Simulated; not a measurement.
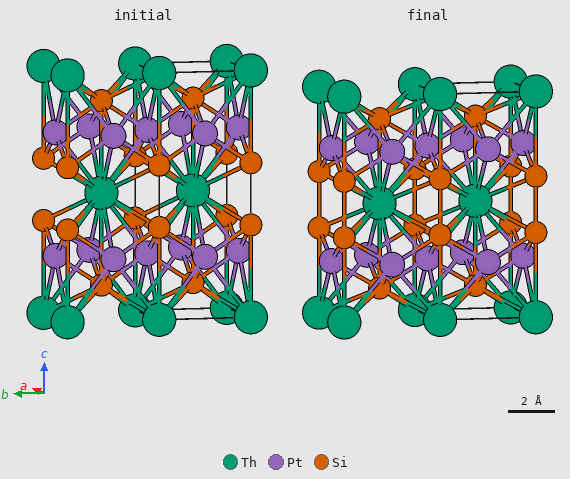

The structure of crystalline ThSi₂Pt₂ (built on the ThCr2Si2 type) (coarse preliminary run) before (left) and after (right) a relaxation, at one scale.

The picture is a ball-and-stick view of the conventional cell (2 times the calculation's cell), repeated 1 × 2 × 1 with one cell outlined, seen from a free direction. Lengths and directions refer to the drawn axes.

Level of theory: DFT PBEsol, scalar-relativistic, plane waves, PAW. (plane-wave cutoff 420 eV; k-point mesh 6 × 6 × 6; occupations gaussian; smearing width 0.05 eV; no spin polarisation; cell relaxed at fixed volume; force threshold 0.04 eV/Å; at most 40 steps)

Summarise the run.

Answer. The largest moves relative to the cell, 0.012 Å, are those of Si atoms. Th and Pt stay in place. The drawn cell changes at constant volume: a = b 4.193 → 4.384 Å (+4.5 %), c 10.981 → 10.048 Å (−8.5 %). Near-neighbour distances that change, for instance: Si–Th 4.107 → 3.770 Å, Si–Si 2.767 → 2.508 Å, Pt–Th 3.454 → 3.334 Å, Si–Th 3.272 → 3.344 Å. The space group stays I4/mmm (No. 139). After 3 accepted moves (4 points after the start) the energy has fallen by 0.301 eV per cell of the calculation. Largest force component: 0.42 eV/Å at the start, 0.021 eV/Å at the end. The pressure goes from −11.95 to −12.57 GPa. The SCF was repeated once at an unchanged geometry on a basis and grid sized afresh for the cell, which shifted the energy by 0.5 meV per cell of the calculation at most. Cost: 7.7 s on 4 threads of Arm Neoverse V2 (shared host), peak memory 0.49 GiB.
